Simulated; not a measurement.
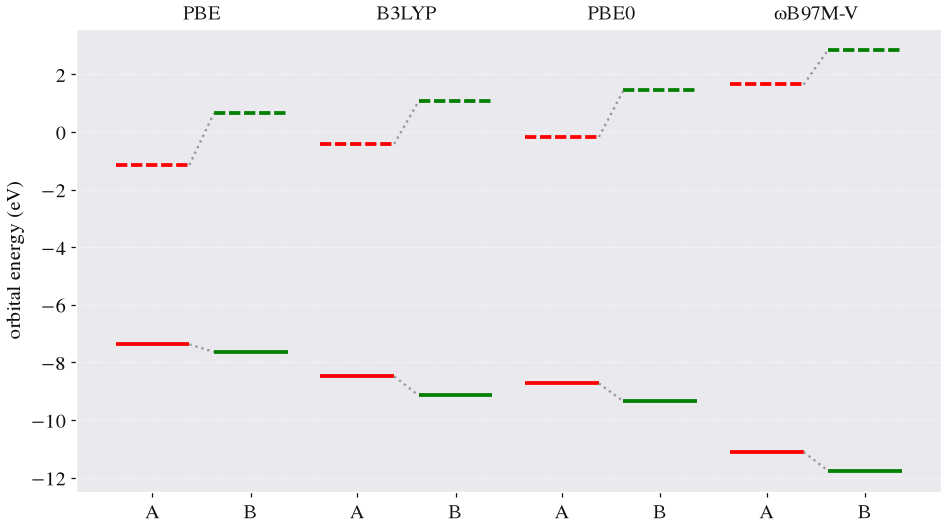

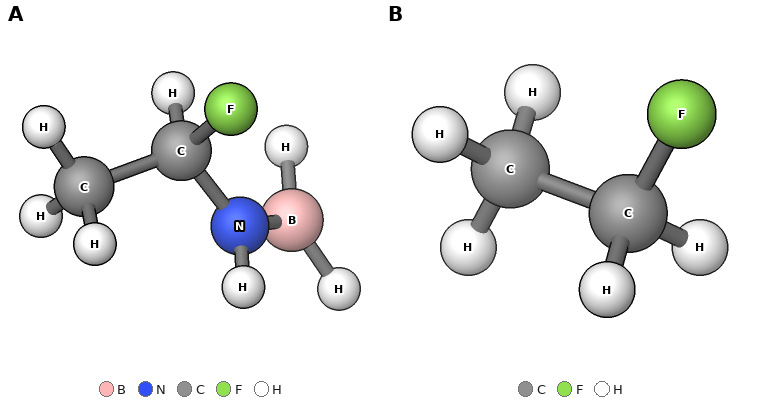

One change: A, C₂H₇BFN (SMILES BN[C@@H](C)F), becomes B, C₂H₅F (SMILES CCF). BNH₃ (bound through N) on C is replaced by H. HOMO (solid) and LUMO (dashed) computed in def2-TZVPP at PBE0-D4/def2-TZVP geometries, both minima by their frequencies, gas phase. Empty levels above zero depend strongly on the basis.

> What does the change do to HOMO and LUMO?

PBE: the HOMO falls by 0.26 eV, the LUMO rises by 1.79 eV, and the separation goes from 6.23 to 8.28 eV. B3LYP: the HOMO falls by 0.66 eV, the LUMO rises by 1.48 eV, and the separation goes from 8.06 to 10.21 eV. PBE0: the HOMO falls by 0.62 eV, the LUMO rises by 1.62 eV, and the separation goes from 8.55 to 10.79 eV. ωB97M-V: the HOMO falls by 0.66 eV, the LUMO rises by 1.21 eV, and the separation goes from 12.76 to 14.62 eV.

> Do the functionals agree on the effect?

They agree on the direction for both levels; the HOMO shift lies between −0.66 and −0.26 eV and the LUMO shift between 1.21 and 1.79 eV, while the separations themselves differ by up to 6.5 eV between functionals.

Note: one conformer of each flexible molecule.
